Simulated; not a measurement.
AlGaAs2: single-point calculation

The run: single-point calculation of AlGaAs2 (4 atoms in the cell). Method and program: DFT HSE06, scalar-relativistic, plane waves, PAW (unnamed code).

The structure was made by a generator, so it may or may not be a known phase. The run did not end well. Figures and captions count atoms from 1; the log counts them from 0 in places.

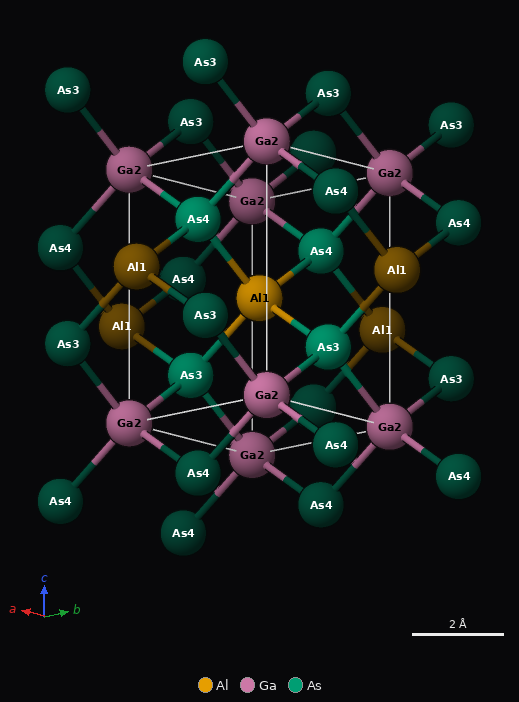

Figure 1. The input geometry (ball-and-stick view of the cell of the calculation, seen at an oblique angle; neighbours outside the cell are drawn fainter; atoms are numbered from 1 in the order of the input).

Input file:
```yaml
crystal:
  lattice:
    - [4.0583972, 0.0, 0.0]
    - [0.0, 4.0583972, 0.0]
    - [0.0, 0.0, 5.7334923]
  atoms:
    - { symbol: Al, position: [0.5, 0.5, 0.5] }
    - { symbol: Ga, position: [0.0, 0.0, 0.0] }
    - { symbol: As, position: [0.5, 0.0, 0.251707] }
    - { symbol: As, position: [0.0, 0.5, 0.748293] }
basis:
  ecutwfc: 420
kpoints:
  mp_grid: { grid: [6, 6, 4] }
  band_path:
    path:
      - [[0.0, 0.0, 0.0], [0.0, 0.5, 0.0], [0.5, 0.5, 0.0], [0.0, 0.0, 0.0], [0.0, 0.0, 0.5], [0.0, 0.5, 0.5], [0.5, 0.5, 0.5], [0.0, 0.0, 0.5]]
      - [[0.0, 0.5, 0.0], [0.0, 0.5, 0.5]]
      - [[0.5, 0.5, 0.0], [0.5, 0.5, 0.5]]
    npoints: 4
hamiltonian:
  xc: hse06
scf:
  occupations: { method: gaussian, width: 0.02 }
output:
  forces: true
  stress: true
  eigenvalues: true
  populations: true
  dos: { projected: true, de: 0.02 }
  bader: false
  write_density: true
  write_potential: true
  elf: true
  volumetric_format: npy
```

Machine: 1 thread of Intel Xeon @ 2.50GHz (Skylake/Cascade Lake), 128 GiB of memory available, shared host.

Launch command:
```bash
dft run input.yaml --threads 1 --pin off --max-ram 3072MiB --backend cpu --events-out ev --progress --plain --runs-dir out
```

Output:
```
Warning: output.stress: scf.convergence.dr2_threshold = 1e-7 eV (the SCF's general default) is looser than the 4e-10 eV advised for a printed stress (1e-10 eV for each atom of the cell: 4). What an SCF threshold leaves in a stress goes as its square root, and in the free energy as the threshold itself, and one threshold admits the most on a small cell: of the crystals measured, under no hybrid functional and no lock of the moments, on runs that ended without the residual-converged pass, on stresses that held no estimate of that error, the worst erred by over 100 MPa in a component at 1e-7 eV an atom and by under 5 at 1e-10. Set scf.convergence.dr2_threshold to 4e-10 eV or tighter. The threshold is an SCF's pass mark: one that does not reach it within its budget of iterations ends unconverged, or closes short of it on a stop that the run arms, and scf.convergence.dr2_threshold's page says what that costs each kind of run
Warning: output.stress: scf.exx.energy_threshold = 1e-6 eV is looser than the 4e-8 eV advised for a stress under a hybrid functional (1e-8 eV for each atom of the cell: 4). Every SCF of the exchange loop can meet its threshold on dr2 while the loop round them stops early: no threshold on dr2 bounds what that leaves in the stress. Set scf.exx.energy_threshold to 4e-8 eV or tighter. The threshold is the loop's pass mark: a loop that does not reach it within its budget of cycles ends unconverged, and scf.exx.energy_threshold's page has the law
Engine: dft, x86_64-unknown-linux-gnu
Pseudopotentials: kind: paw
Pseudopotential: Al, paw, valence charge 3, recommended cutoff 420 eV (normal), Al.paw
Pseudopotential: Ga, paw, valence charge 13, recommended cutoff 420 eV (normal), Ga.paw
Pseudopotential: As, paw, valence charge 15, recommended cutoff 420 eV (normal), As.paw
Functional definition: HSE06
  parameter a = 0.25
  parameter omega = 0.11/bohr
  exchange = pbe_x - a*pbe_x_sr(omega) + a*exact_x_sr(omega)
  correlation = pbe_c
Crystal: 4 atoms, lattice volume = 94.434 Å³
Basis set: ecut = 420 eV, 1875 PW (Γ), exchange–correlation on 60×60×80 points (8 copies of the dense FFT grid, shifted against one another)
Bands: 28, of which v1, the nominal top of the filled ones, is band 23 counted from 1 (22 counted from 0)
Symmetry: 8 space group operations
Space group: P-4m2 (ITA 115), of the structure as read, at distance tolerance 4.6e-5 Å
k-points: 30 of 144 (time reversal used)
Non-local potential: Al, projectors of the file, l = 0: 2, l = 1: 2, l = 2: 1
Non-local potential: Ga, projectors of the file, l = 0: 2, l = 1: 2, l = 2: 3, l = 3: 1
Non-local potential: As, projectors of the file, l = 0: 2, l = 1: 2, l = 2: 3, l = 3: 1
PAW form: soft (Blöchl's): semilocal exchange-correlation on the pseudo side does not see the compensation charge
PAW frozen core: Al, regenerated for the run's functional, and the local potential with it (the file was generated under x = pbe(κ = 0.804, μ = 0.2195149727645171), c = pbe(β = 0.06672455060314922))
PAW frozen core: Ga, regenerated for the run's functional, and the local potential with it (the file was generated under x = pbe(κ = 0.804, μ = 0.2195149727645171), c = pbe(β = 0.06672455060314922))
PAW frozen core: As, regenerated for the run's functional, and the local potential with it (the file was generated under x = pbe(κ = 0.804, μ = 0.2195149727645171), c = pbe(β = 0.06672455060314922))
PAW one-centre angular grid: Al, 110 points (default); XC on 64 Gauss nodes
PAW one-centre angular grid: Ga, 590 points (default); XC on 64 Gauss nodes
PAW one-centre angular grid: As, 590 points (default); XC on 64 Gauss nodes
Initial density: superposition of atomic densities (neutral atoms: chi_scale 0, normalization atom), corrected by the library's trained network
Initial wavefunctions: pseudopotential atomic-orbital guess
Functional: x = pbe(κ = 0.804, μ = 0.2195149727645171), c = pbe(β = 0.06672455060314922), warm-up for x = pbe(κ = 0.804, μ = 0.2195149727645171) + 0.25 (exact − pbe) at short range (hse, ω = 0.20786987370883472 Å⁻¹), c = pbe(β = 0.06672455060314922); HSE06 as pw.x's `hse` composes it (authors' and Libxc's form: `xc: wpbeh`)
SCF iter   1: F=—  HF=-14034.449465 eV  |F-HF|=—  |Δ(HF+E_count)|=         —  Δρ=1.66e-3  dr2=5.46e-3  ethr=1.77e-3  ⟨swp⟩=7.5  Hψ=3411  notcnv=0
preconditioner: auto → none  [insulator: Δε(μ)=0.857 eV  Ē_g=12.444 eV  σ=0.020 eV  W_gap=1.00  n_scr=20 (ndim 8)  ℏωp=19.5 eV  f_vac=0.045  D(μ)=0.00/eV (n_scr^D=0)]
iter 2 solved again at ethr=9.06e-7 eV; its pass at ethr=1.19e-5 eV (dr2=4.17e-4 eV) is discarded
SCF iter   2: F=—  HF=-14034.448558 eV  |F-HF|=—  |Δ(HF+E_count)|=   9.07e-4  Δρ=5.66e-4  dr2=4.32e-4  ethr=9.06e-7  ⟨swp⟩=3.7  Hψ=4188  notcnv=0  defer=14
SCF iter   3: F=—  HF=-14034.448520 eV  |F-HF|=—  |Δ(HF+E_count)|=   3.80e-5  Δρ=2.46e-4  dr2=8.28e-5  ethr=9.06e-7  ⟨swp⟩=3.8  Hψ=1940  notcnv=0  defer=12
SCF iter   4: F=-14034.448546 eV  HF=-14034.448554 eV  |F-HF|=8.62e-6  |Δ(HF+E_count)|=   3.47e-5  Δρ=8.87e-5  dr2=1.69e-5  ethr=1.80e-7  ⟨swp⟩=3.6  Hψ=1883  notcnv=0  defer=10
SCF 1 stopped early in 4 iterations: F = -14034.448546 eV  dr2 = 1.69e-5
  greatest PAW one-centre occupation: 0.999 electrons in one spin orbital (limit 2), on the As atom at site 2 (counted from 0), in its partial waves of l = 2
Initial density: handed on by an earlier stage of this run
Initial wavefunctions: those handed on with the density
Functional: x = pbe(κ = 0.804, μ = 0.2195149727645171) + 0.25 (exact − pbe) at short range (hse, ω = 0.20786987370883472 Å⁻¹), c = pbe(β = 0.06672455060314922); HSE06 as pw.x's `hse` composes it (authors' and Libxc's form: `xc: wpbeh`)
Exchange kernel: α = 0.2500, screened, ω = 0.2079 Å⁻¹, Wigner–Seitz truncation, v(0) = 1046.7488 eV·Å³, q-mesh 6×6×4, nearest image of the exchange supercell L = 22.93 Å, pair-density grid 18×18×25, without the augmentation charges, whose exchange is taken in its separable form by FFT convolution over the k-point mesh (sized by the pseudopotential files, 30×30×40 at the most), smooth part of the exact exchange by density-matrix convolution
Frozen-core exchange: fock
SCF iter   1: F=—  HF=-14037.911492 eV  |F-HF|=—  |Δ(HF+E_count)|=         —  Δρ=9.47e-3  dr2=3.52e-2  ethr=3.68e-7  ⟨swp⟩=9.4  Hψ=4615  notcnv=0
preconditioner: auto → none  [insulator: Δε(μ)=1.605 eV  Ē_g=14.653 eV  σ=0.020 eV  W_gap=1.00  n_scr=20 (ndim 8)  ℏωp=19.5 eV  f_vac=0.040  D(μ)=0.00/eV (n_scr^D=0)]
SCF iter   2: F=—  HF=-14037.884151 eV  |F-HF|=—  |Δ(HF+E_count)|=   2.73e-2  Δρ=2.52e-3  dr2=4.27e-3  ethr=3.68e-7  ⟨swp⟩=5.0  Hψ=3423  notcnv=0
SCF iter   3: F=—  HF=-14037.898026 eV  |F-HF|=—  |Δ(HF+E_count)|=   1.39e-2  Δρ=2.43e-3  dr2=1.94e-3  ethr=3.68e-7  ⟨swp⟩=4.9  Hψ=3282  notcnv=0
SCF iter   4: F=—  HF=-14037.897737 eV  |F-HF|=—  |Δ(HF+E_count)|=   2.89e-4  Δρ=8.66e-4  dr2=3.22e-4  ethr=3.68e-7  ⟨swp⟩=4.0  Hψ=2398  notcnv=0
SCF iter   5: F=—  HF=-14037.897742 eV  |F-HF|=—  |Δ(HF+E_count)|=   5.42e-6  Δρ=3.10e-5  dr2=2.99e-5  ethr=3.68e-7  ⟨swp⟩=2.3  Hψ=1540  notcnv=0
SCF iter   6: F=—  HF=-14037.898068 eV  |F-HF|=—  |Δ(HF+E_count)|=   3.25e-4  Δρ=1.65e-4  dr2=1.67e-5  ethr=3.30e-9  ⟨swp⟩=5.0  Hψ=3339  notcnv=0  defer=1
SCF iter   7: F=-14037.898058 eV  HF=-14037.898059 eV  |F-HF|=1.05e-6  |Δ(HF+E_count)|=   8.94e-6  Δρ=1.76e-5  dr2=1.17e-6  ethr=3.30e-9  ⟨swp⟩=4.0  Hψ=2579  notcnv=0
SCF 2 stopped early in 7 iterations: F = -14037.898058 eV  dr2 = 1.17e-6
  Residual-converged pass: ⟨swp⟩=3.0  Hψ=2008  notcnv=0  max |occ|·‖R‖ = 6.4e-6 eV (tolerance 6.7e-6 eV)  dr2=1.17e-6  dr2_onsite=1.89e-7  max |Δocc| = 0.0e0
  greatest PAW one-centre occupation: 0.999 electrons in one spin orbital (limit 2), on the As atom at site 3 (counted from 0), in its partial waves of l = 2
hybrid outer 1: dexx = +1.679e-2 eV, tail = 1.09e-4 eV
Exchange kernel: α = 0.2500, screened, ω = 0.2079 Å⁻¹, Wigner–Seitz truncation, v(0) = 1046.7488 eV·Å³, q-mesh 6×6×4, nearest image of the exchange supercell L = 22.93 Å, pair-density grid 18×18×25, without the augmentation charges, whose exchange is taken in its separable form by FFT convolution over the k-point mesh (sized by the pseudopotential files, 30×30×40 at the most), smooth part of the exact exchange by density-matrix convolution
Frozen-core exchange: fock
SCF iter   1: F=—  HF=-14037.898421 eV  |F-HF|=—  |Δ(HF+E_count)|=         —  Δρ=5.52e-5  dr2=3.12e-6  ethr=1.18e-6  ⟨swp⟩=4.8  Hψ=1842  notcnv=0
preconditioner: auto → none  [insulator: Δε(μ)=1.689 eV  Ē_g=14.534 eV  σ=0.020 eV  W_gap=1.00  n_scr=20 (ndim 8)  ℏωp=19.5 eV  f_vac=0.041  D(μ)=0.00/eV (n_scr^D=0)]
SCF iter   2: F=—  HF=-14037.898422 eV  |F-HF|=—  |Δ(HF+E_count)|=   1.52e-6  Δρ=2.75e-5  dr2=7.42e-7  ethr=6.21e-9  ⟨swp⟩=4.0  Hψ=2876  notcnv=0
SCF iter   3: F=—  HF=-14037.898422 eV  |F-HF|=—  |Δ(HF+E_count)|=   2.00e-7  Δρ=9.27e-6  dr2=2.65e-7  ethr=1.04e-9  ⟨swp⟩=3.1  Hψ=1835  notcnv=0
SCF iter   4: F=—  HF=-14037.898423 eV  |F-HF|=—  |Δ(HF+E_count)|=   1.56e-6  Δρ=1.03e-5  dr2=1.46e-7  ethr=1.08e-10  ⟨swp⟩=4.6  Hψ=3204  notcnv=0  defer=3
SCF iter   5: F=—  HF=-14037.898423 eV  |F-HF|=—  |Δ(HF+E_count)|=   4.07e-8  Δρ=1.21e-6  dr2=5.76e-9  ethr=1.08e-10  ⟨swp⟩=3.4  Hψ=1786  notcnv=0
SCF iter   6: F=—  HF=-14037.898423 eV  |F-HF|=—  |Δ(HF+E_count)|=   3.16e-8  Δρ=1.20e-6  dr2=2.00e-9  ethr=2.56e-12  ⟨swp⟩=4.7  Hψ=2898  notcnv=0  defer=5
SCF iter   7: F=-14037.898423 eV  HF=-14037.898423 eV  |F-HF|=2.15e-10  |Δ(HF+E_count)|=   1.32e-9  Δρ=4.83e-7  dr2=3.26e-10  ethr=2.56e-12  ⟨swp⟩=3.3  Hψ=2231  notcnv=0  defer=1
SCF 3 converged in 7 iterations: F = -14037.898423 eV  dr2 = 3.26e-10
  Residual-converged pass: ⟨swp⟩=3.0  Hψ=1618  notcnv=0  max |occ|·‖R‖ = 6.3e-7 eV (tolerance 6.3e-7 eV)  dr2=3.28e-10  dr2_onsite=5.89e-10  max |Δocc| = 0.0e0
```

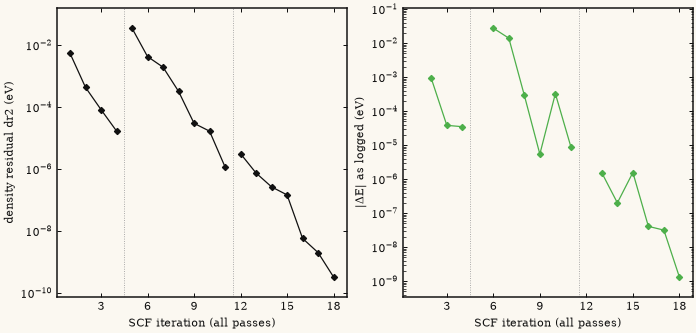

Figure 2. Convergence of the self-consistent field: density residual dr2 and size of the energy change against the SCF iteration. The run starts with a semilocal functional; after that each stretch between dotted lines is one SCF of the hybrid functional between two exact rebuilds of the exchange operator by the outer loop. Early passes are stopped at a loose threshold. The passes take 4, 7 and 7 iterations.

```
hybrid outer 2: dexx = +1.879e-6 eV, tail = 5.03e-8 eV, Δε = 2.72e-3 eV (about 9.33e-5 eV left of the loop's levels), ΔF = 2.11e-3 eV/Å (tail 9.04e-4)
NSCF: frozen V_eff on 39 k-points
```

Outcome:

| quantity | value |
| --- | --- |
| outcome | stopped at the time limit |
| space group (tolerance 0.01 Å) | P-4m2 (115) |
| wall time | 23 min |
| peak memory | 2 GiB |

Diagnosis:

The run was cut off by its time limit, so the output is incomplete. Warnings of the run: the exchange loop's threshold is looser than advised for the stress; the SCF threshold is looser than advised for the printed stress.
